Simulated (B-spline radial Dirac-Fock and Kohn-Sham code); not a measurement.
Neutral Ra. Level of theory: a Dirac–Hartree–Slater potential; 1 + βP₂(cos θ) + (δ + γ cos²θ) sin θ cos φ with E1 and E1–E2 terms; calculated with a radial B-spline solver.

A figure with this caption is to be made: «Angular distribution of photoelectrons from N5 (4d5/2) in the plane of the polarisation E (up) and the photon direction k (right), relative to an isotropic one.» What will it show?

At 879 eV, β = 0.206, γ = 0.085 and δ = 0.154. At 2.00 keV, β = 1.234, γ = −0.044 and δ = 0.008. At 2.00 keV the emission 45° forward of E is 0.98 times that 45° backward, and the lobe peaks 0° from E.

Here it is:

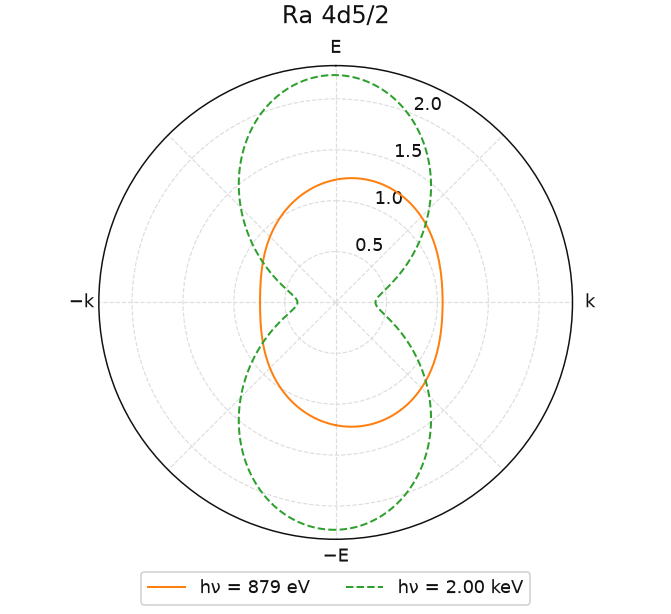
